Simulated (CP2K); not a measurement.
# GFN2-xTB run of CH5BO2 (SMILES COBO)

What is the vertical ionisation energy of CH5BO2 at GFN2-xTB? 

Program for the calculation: CP2K 2026.2.

2 further runs of the same task are left out: 2 set aside as unsound or not needed.

## 1. The system as given

CH5BO2 has 9 atoms, charge 0, and is taken as a singlet. SMILES: `COBO`. The shape is that of a PBE0-D4/def2-TZVP optimisation. This is one conformer, not always the lowest.

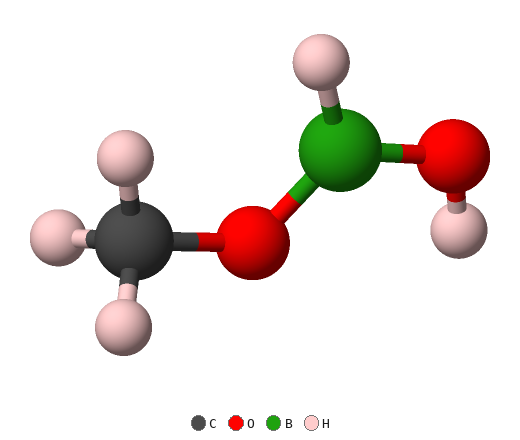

Viewed from a chosen angle; carbon dark grey, oxygen red, boron green, hydrogen pink.

## 2. A single-point energy at GFN2-xTB

The input, molecule.xyz:

```xyz
9

C      0.281800     0.801900    -1.057400
O     -0.113500     0.454800     0.251000
B     -0.134900    -0.834100     0.671600
O     -0.524600    -1.118500     1.938500
H      0.568100    -0.079800    -1.637600
H      1.131400     1.486400    -1.006200
H     -0.544800     1.307500    -1.561700
H      0.183900    -1.738400    -0.047600
H     -0.758900    -0.326300     2.432200
```

The input, run.inp:

```
&GLOBAL
   PROJECT_NAME run
   RUN_TYPE ENERGY
   PRINT_LEVEL MEDIUM
&END GLOBAL
&FORCE_EVAL
   METHOD Quickstep
   &DFT
      ! Quickstep
      &QS
         METHOD XTB
         EPS_DEFAULT 1.0E-10
         &XTB
            GFN_TYPE TBLITE
            &TBLITE
               METHOD GFN2
            &END TBLITE
            CHECK_ATOMIC_CHARGES F
         &END XTB
      &END QS
      ! no periodic images
      &POISSON
         PERIODIC NONE
         POISSON_SOLVER ANALYTIC
      &END POISSON
      ! SCF settings
      &SCF
         SCF_GUESS ATOMIC
         EPS_SCF 1.0E-06
         MAX_SCF 150
         ADDED_MOS 4
         &DIAGONALIZATION
            ALGORITHM STANDARD
         &END DIAGONALIZATION
         &MIXING
            METHOD DIRECT_P_MIXING
            ALPHA 0.4
         &END MIXING
         &SMEAR ON
            METHOD FERMI_DIRAC
            ELECTRONIC_TEMPERATURE [K] 300
         &END SMEAR
      &END SCF
      ! extra output
      &PRINT
         &MOMENTS
            PERIODIC F
            REFERENCE COM
            MAX_MOMENT 1
         &END MOMENTS
         &MO ON
            ENERGIES T
            OCCUPATION_NUMBERS T
            NDIGITS 6
            &EACH
               QS_SCF 0
            &END EACH
            ADD_LAST NUMERIC
         &END MO
         &HIRSHFELD OFF
         &END HIRSHFELD
      &END PRINT
   &END DFT
   ! atoms, cell and kinds
   &SUBSYS
      ! box in angstrom
      &CELL
         ABC 13.9 15.2 16.1
         PERIODIC NONE
      &END CELL
      &TOPOLOGY
         COORD_FILE_NAME molecule.xyz
         COORD_FILE_FORMAT XYZ
         &CENTER_COORDINATES
         &END CENTER_COORDINATES
      &END TOPOLOGY
   &END SUBSYS
&END FORCE_EVAL
```

Started as:

```console
$ OMP_NUM_THREADS=1 cp2k.psmp -i run.inp > run.out 2>&1
```

Standard output:

```text
CP2K| version string:                                       CP2K version 2026.2
 CP2K| Input file name                                                   run.inp

 GLOBAL| Basis set file name                                           BASIS_SET
 GLOBAL| Potential file name                                           POTENTIAL
 GLOBAL| Coordinate file name                                       molecule.xyz
 GLOBAL| Method name                                                        CP2K
 GLOBAL| Project name                                                        run
 GLOBAL| Run type                                                         ENERGY
 GLOBAL| FFT library                                                       FFTW3
 GLOBAL| Diagonalization library                                       ScaLAPACK
 GLOBAL| Global print level                                               MEDIUM
 GLOBAL| Total number of message passing processes                             1
 GLOBAL| Number of threads for this process                                    1
 GLOBAL| CPU model name                     Intel(R) Xeon(R) Processor @ 2.70GHz

 CELL| Volume [angstrom^3]:                                          3401.608000
 CELL| Vector a [angstrom]:      13.900     0.000     0.000   |a| =    13.900000
 CELL| Vector b [angstrom]:       0.000    15.200     0.000   |b| =    15.200000
 CELL| Vector c [angstrom]:       0.000     0.000    16.100   |c| =    16.100000
 CELL| Angle (b,c), alpha [degree]:                                    90.000000
 CELL| Angle (a,c), beta  [degree]:                                    90.000000
 CELL| Angle (a,b), gamma [degree]:                                    90.000000
 CELL| Numerically orthorhombic:                                             YES
 CELL| Periodicity                                                          NONE

 GENERATE|  Preliminary Number of Bonds generated:                             0
 GENERATE|  Achieved consistency in connectivity generation.

                  #####   #####        #     #   #     #       #
                 #     # #     #      #    ##### #     #   # #####  ####
                 #     # #           #       #   ###   #       #   #    #
                 #     #  #####     #        #   #  #  #   #   #   ######
                 #   # #       #   #         #   #   # #   #   #   #
                 #    #  #     #  #          #   #  #  # # #   #    #   #
                  #### #  #####  #           #   ###   ##  #   #     ###

                                   GFN2-xTB
                                 Version 0.0

 xTB| Parameter file                                             xTB1_parameters
 xTB| Basis expansion STO-NG                                                   6
 xTB| Basis expansion STO-NG for Hydrogen                                      4
 xTB| Repulsive pair potential accuracy                               0.1000E-09
 xTB| Repulsive enhancement factor                                      0.000000
 xTB| Halogen interaction potential                                            T
 xTB| Halogen interaction potential cutoff radius                         20.000
 xTB| Nonbonded interactions                                                   F
 xTB| vdW potential type:                                              DFTD3(BJ)
 xTB| D3 Dispersion: Parameter                                         dftd3.dat
 xTB| Huckel constants ks kp kd                        1.850     2.250     2.000
 xTB| Huckel constants ksp k2sh                                  2.080     2.850
 xTB| Mataga-Nishimoto exponent                                            2.000
 xTB| Repulsion potential exponent                                         1.500
 xTB| Coordination number scaling kcn(s) kcn(p) kc     0.006    -0.003    -0.005
 xTB| Electronegativity scaling                                           -0.007
 xTB| Halogen potential scaling kxr kx2                          1.300     0.440
 xTB| SCC mixer:                                                       AUTO
 xTB| tblite accuracy:                                                 1.000E+00
 xTB| tblite SCC mixer damping:                                            0.400
 xTB| tblite SCC mixer iterations:                                           250
 xTB| tblite SCC mixer memory:                                               250
 xTB| tblite SCC mixer solver:                                         GVD
 xTB| tblite SCC mixer omega0:                                         1.000E-02
 xTB| tblite SCC mixer min weight:                                     1.000E+00
 xTB| tblite SCC mixer max weight:                                     1.000E+05
 xTB| tblite SCC mixer weight factor:                                  1.000E-02

 ATOMIC KIND INFORMATION

  1. Atomic kind: C                                     Number of atoms:       1

     Orbital Basis Set                                                 C _STO-4G

       Number of orbital shell sets:                                           2
       Number of orbital shells:                                               2
       Number of primitive Cartesian functions:                                8
       Number of Cartesian basis functions:                                    4
       Number of spherical basis functions:                                    4
       Norm type:                                                              3

     AE Potential information for                                         Carbon
       Gaussian exponent of the core charge distribution:               3.373250
       Electronic configuration (s p d ...):                       2   2   0   0

  2. Atomic kind: O                                     Number of atoms:       2

     Orbital Basis Set                                                 O _STO-4G

       Number of orbital shell sets:                                           2
       Number of orbital shells:                                               2
       Number of primitive Cartesian functions:                                8
       Number of Cartesian basis functions:                                    4
       Number of spherical basis functions:                                    4
       Norm type:                                                              3

     AE Potential information for                                         Oxygen
       Gaussian exponent of the core charge distribution:               3.753049
       Electronic configuration (s p d ...):                       2   4   0   0

  3. Atomic kind: B                                     Number of atoms:       1

     Orbital Basis Set                                                 B _STO-4G

       Number of orbital shell sets:                                           2
       Number of orbital shells:                                               2
       Number of primitive Cartesian functions:                                8
       Number of Cartesian basis functions:                                    4
       Number of spherical basis functions:                                    4
       Norm type:                                                              3

     AE Potential information for                                          Boron
       Gaussian exponent of the core charge distribution:               2.974420
       Electronic configuration (s p d ...):                       2   1   0   0

  4. Atomic kind: H                                     Number of atoms:       5

     Orbital Basis Set                                                 H _STO-3G

       Number of orbital shell sets:                                           1
       Number of orbital shells:                                               1
       Number of primitive Cartesian functions:                                3
       Number of Cartesian basis functions:                                    1
       Number of spherical basis functions:                                    1
       Norm type:                                                              3

     AE Potential information for                                       Hydrogen
       Gaussian exponent of the core charge distribution:              12.500000
       Electronic configuration (s p d ...):                       1   0   0   0

 MOLECULE KIND INFORMATION

 All atoms are their own molecule, skipping detailed information

 TOTAL NUMBERS AND MAXIMUM NUMBERS

  Total number of            - Atomic kinds:                                   4
                             - Atoms:                                          9
                             - Shell sets:                                    13
                             - Shells:                                        13
                             - Primitive Cartesian functions:                 47
                             - Cartesian basis functions:                     21
                             - Spherical basis functions:                     21

  Maximum angular momentum of the orbital basis functions:                     1

 MODULE QUICKSTEP: ATOMIC COORDINATES IN ANGSTROM

   Atom Kind Element         X             Y             Z       Z(eff)     Mass
      1    1 C     6      7.045550      8.527900      6.595300   4.0000  12.0107
      2    2 O     8      6.650250      8.180800      7.903700   6.0000  15.9994
      3    3 B     5      6.628850      6.891900      8.324300   3.0000  10.8110
[... 5 lines of this table left out ...]
      9    4 H     1      6.004850      7.399700     10.084900   1.0000   1.0079

 SCF PARAMETERS         Density guess:                                    ATOMIC
                        --------------------------------------------------------
                        max_scf:                                             150
                        max_scf_history:                                       0
                        max_diis:                                              4
                        --------------------------------------------------------
                        eps_scf:                                        1.00E-06
                        eps_scf_history:                                0.00E+00
                        eps_diis:                                       1.00E-01
                        eps_eigval:                                     1.00E-05
                        --------------------------------------------------------
                        level_shift [a.u.]:                             0.000000
                        added MOs                                         9    0
                        --------------------------------------------------------
                        Mixing method:                           DIRECT_P_MIXING
                        --------------------------------------------------------
                        Smear method:                                FERMI_DIRAC
                        Electronic temperature [K]:                        300.0
                        Electronic temperature [a.u.]:                  9.50E-04
                        Accuracy threshold:                             1.00E-10
                        --------------------------------------------------------
                        No outer SCF

 PW_GRID| Information for grid number                                          1
 PW_GRID| Cutoff [a.u.]                                                      1.0
 PW_GRID| spherical cutoff:                                                   NO
 PW_GRID|   Bounds   1             -6       5                Points:          12
 PW_GRID|   Bounds   2             -7       7                Points:          15
 PW_GRID|   Bounds   3             -7       7                Points:          15
 PW_GRID| Volume element (a.u.^3)   8.502         Volume (a.u.^3)     22955.1889
 PW_GRID| Grid span                                                    FULLSPACE

 POISSON| Solver                                                        ANALYTIC
 POISSON| Periodicity                                                       NONE

 Extrapolation method: initial_guess

 Number of electrons:                                                         24
 Number of occupied orbitals:                                                 12
 Number of molecular orbitals:                                                21

 Number of orbital functions:                                                 21
 Number of independent orbital functions:                                     21

 SCF WAVEFUNCTION OPTIMIZATION

  Step     Update method      Time    Convergence         Total energy    Change
  ------------------------------------------------------------------------------
     1 TBLite/Diag 0.40E+00    0.0     0.99392506       -12.9589826680 -1.30E+01
     2 TBLite/Diag 0.40E+00    0.0     1.03366692       -13.9245772130 -9.66E-01
     3 TBLite/Diag 0.40E+00    0.0     0.23997007       -14.1275920610 -2.03E-01
     4 TBLite/Diag 0.40E+00    0.0     0.01891888       -14.1324421371 -4.85E-03
     5 TBLite/Diag 0.40E+00    0.0     0.03236418       -14.1350075025 -2.57E-03
     6 TBLite/Diag 0.40E+00    0.0     0.00278256       -14.1350046845  2.82E-06
     7 TBLite/Diag 0.40E+00    0.0     0.00169259       -14.1350129116 -8.23E-06
     8 TBLite/Diag 0.40E+00    0.0     0.00013522       -14.1350129664 -5.48E-08
     9 TBLite/Diag 0.40E+00    0.0     0.00017163       -14.1350129129  5.35E-08
    10 TBLite/Diag 0.40E+00    0.0     0.00011988       -14.1350129713 -5.84E-08
    11 TBLite/Diag 0.40E+00    0.0     0.00003602       -14.1350129721 -7.82E-10
    12 TBLite/Diag 0.40E+00    0.0     0.00001546       -14.1350129727 -6.04E-10
    13 TBLite/Diag 0.40E+00    0.0     0.00000027       -14.1350129727  7.03E-13

  *** SCF run converged in    13 steps ***

  Core Hamiltonian energy:                                    -14.31149204515700
  Repulsive potential energy:                                   0.10997481867232
  Electrostatic energy:                                         0.06961467877791
  Self-consistent dispersion energy:                           -0.00311127493970
  Non-self consistent dispersion energy:                        0.00000084995164
  Correction for halogen bonding:                               0.00000000000000
  Electronic entropic energy:                                  -0.00000000000000
  Fermi energy:                                                -0.19235182070253

  Total energy:                                               -14.13501297269482
  Total energy (extrapolated to T->0):                        -14.13501297269482

 MULLIKEN POPULATION ANALYSIS

  # Atom   Element   Kind        Atomic population                    Net charge
       1     C          1                 3.967991                      0.032009
       2     O          2                 6.348156                     -0.348156
       4     O          2                 6.455221                     -0.455221
[... 5 lines of this table left out ...]
       9     H          4                 0.689836                      0.310164
 # Total charge                          24.000000                     -0.000000

 TB_DIPOLE| Dipole type                                             non-periodic
 TB_DIPOLE| Ref. Point [Bohr]      12.53859484      14.30484392      15.33773237
 TB_DIPOLE| Moment [a.u.]           0.05054580       0.48079862      -0.29135871
 TB_DIPOLE| Moment [Debye]          0.12847460       1.22206809      -0.74055991
 TB_DIPOLE| Derivative [a.u.]       0.00000000       0.00000000       0.00000000

 MO| EIGENVALUES AND OCCUPATION NUMBERS
 MO|
 MO|  Index      Eigenvalue [a.u.]        Eigenvalue [eV]             Occupation
 MO|      1              -0.695290             -18.919812               2.000000
 MO|      2              -0.681571             -18.546477               2.000000
 MO|      3              -0.629337             -17.125133               2.000000
[... 17 lines of this table left out ...]
 MO|     21               0.489518              13.320473               0.000000
 MO| Sum:                                                              24.000000
 MO| E(Fermi):           -0.192352 a.u.         -5.234159 eV
 MO| Band gap:            0.270532 a.u.          7.361539 eV

 ENERGY| Total FORCE_EVAL ( QS ) energy [hartree]            -14.135012972694824

 MEMORY| Estimated peak process memory [MiB]                                 188

 -------------------------------------------------------------------------------
 ----                             MULTIGRID INFO                            ----
 -------------------------------------------------------------------------------
 total grid count     :           756              cutoff [a.u.]            1.00

 -------------------------------------------------------------------------------
 -                                                                             -
 -                                T I M I N G                                  -
 -                                                                             -
 -------------------------------------------------------------------------------
 SUBROUTINE                       CALLS  ASD         SELF TIME        TOTAL TIME
                                MAXIMUM       AVERAGE  MAXIMUM  AVERAGE  MAXIMUM
 CP2K                                 1  1.0    0.005    0.005    0.048    0.048
 qs_energies                          1  2.0    0.000    0.000    0.035    0.035
 scf_env_do_scf                       1  3.0    0.000    0.000    0.030    0.030
 scf_env_do_scf_inner_loop           13  4.0    0.003    0.003    0.030    0.030
 qs_scf_new_mos                      13  5.0    0.000    0.000    0.021    0.021
 calculate_dm_sparse                 14  6.0    0.000    0.000    0.011    0.011
 cp_dbcsr_plus_fm_fm_t               14  7.0    0.000    0.000    0.011    0.011
 dbcsr_multiply_generic              14  8.0    0.001    0.001    0.008    0.008
 copy_dbcsr_to_fm                    27  6.4    0.000    0.000    0.006    0.006
 qs_init_subsys                       1  2.0    0.001    0.001    0.005    0.005
 dbcsr_complete_redistribute         55  8.2    0.002    0.002    0.005    0.005
 make_m2s                            28  9.0    0.000    0.000    0.005    0.005
 eigensolver                         14  6.0    0.000    0.000    0.004    0.004
 qs_ks_update_qs_env                 13  5.0    0.000    0.000    0.004    0.004
 rebuild_ks_matrix                   13  6.0    0.000    0.000    0.004    0.004
 -------------------------------------------------------------------------------

 -------------------------------------------------------------------------------
```

It took 1.3 s on 1 thread of Intel Xeon at 2.70GHz, shared host; peak memory 0.19 GiB.

[end of part 1 of 2]
